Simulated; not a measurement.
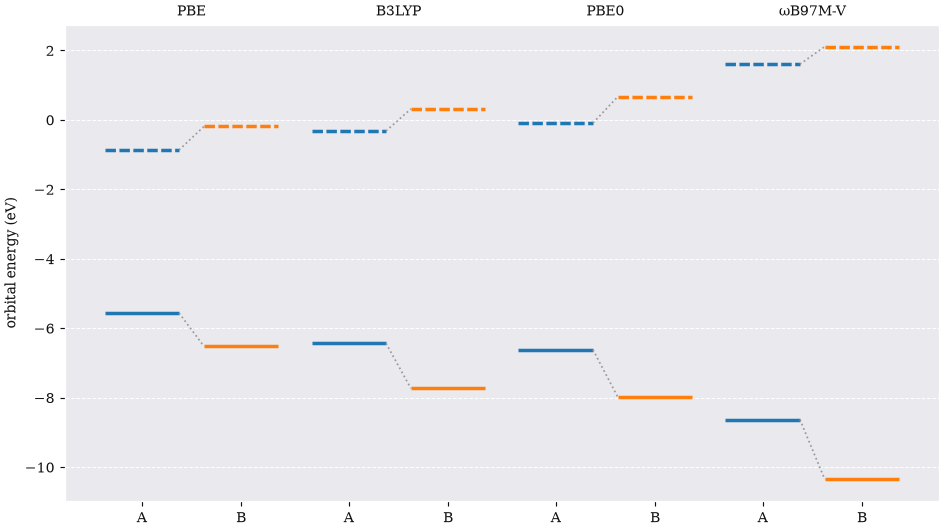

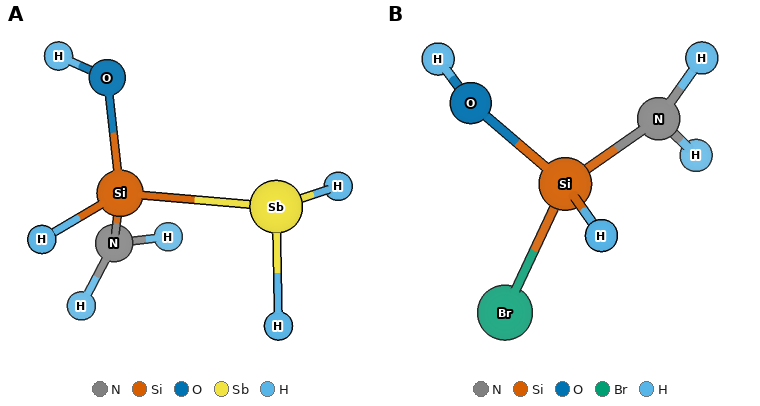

One change: A, SiSbNH₆O (SMILES N[Si@H](O)[SbH2]), becomes B, SiNH₄OBr (SMILES N[Si@@H](O)Br). SbH₂ on Si is replaced by Br. HOMO (solid) and LUMO (dashed) computed in def2-TZVPP at PBE0-D4/def2-TZVP geometries, both minima by their frequencies, gas phase. Empty levels above zero depend strongly on the basis.

Q: What does the change do to HOMO and LUMO?

A: PBE: the HOMO falls by 0.96 eV, the LUMO rises by 0.68 eV, and the separation goes from 4.70 to 6.33 eV. B3LYP: the HOMO falls by 1.30 eV, the LUMO rises by 0.64 eV, and the separation goes from 6.12 to 8.05 eV. PBE0: the HOMO falls by 1.36 eV, the LUMO rises by 0.76 eV, and the separation goes from 6.53 to 8.65 eV. ωB97M-V: the HOMO falls by 1.72 eV, the LUMO rises by 0.51 eV, and the separation goes from 10.23 to 12.46 eV.

Q: Do the functionals agree on the effect?

A: They agree on the direction for both levels; the HOMO shift lies between −1.72 and −0.96 eV and the LUMO shift between 0.51 and 0.76 eV, while the separations themselves differ by up to 6.1 eV between functionals.

Note: core potentials past krypton; spin-orbit coupling is left out, and with Sb it can shift these values.
